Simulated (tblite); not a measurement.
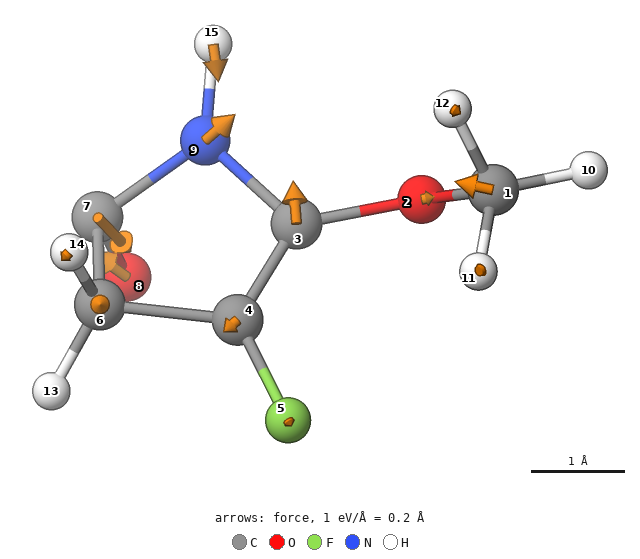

Starting geometry of C$_{5}$H$_{6}$FNO$_{2}$ (charge −1, multiplicity 2) with the computed forces as orange arrows. A ball-and-stick model, seen at a tilt.

Method: GFN2-xTB geometry optimisation, gas phase in tblite 0.8.0. 

> What follows when this structure is relaxed?

It isn't relaxed: the largest force vector, on C7, is 4.17 eV/Å. The final displacements have little in common with the starting forces (cosine between the two patterns 0.25). The largest move after the best rigid fit is that of O8, 2.16 Å. By element the largest moves are O 2.16 Å, H 1.16 Å, C 0.66 Å, N 0.63 Å, F 0.58 Å. Among the contacts that change: C7–O8 1.375 → 1.241 Å, C3–C4 1.318 → 1.443 Å, C7–N9 1.471 → 1.346 Å, C4–F5 1.366 → 1.427 Å. Bond angles that change, for instance: O8–C7–N9 105.7° → 125.3°, C6–C7–O8 111.2° → 127.9°, C3–C4–F5 127.2° → 116.8°. Over 149 geometry steps the energy falls by 49.9 kcal/mol.

The GFN2-xTB geometry optimisation behind this (15 atoms in its input) needed 0.73 s (wall time) on one thread of Arm Neoverse V2, with a peak memory of 0.18 GiB. The host was shared with other jobs, which can slow a run.
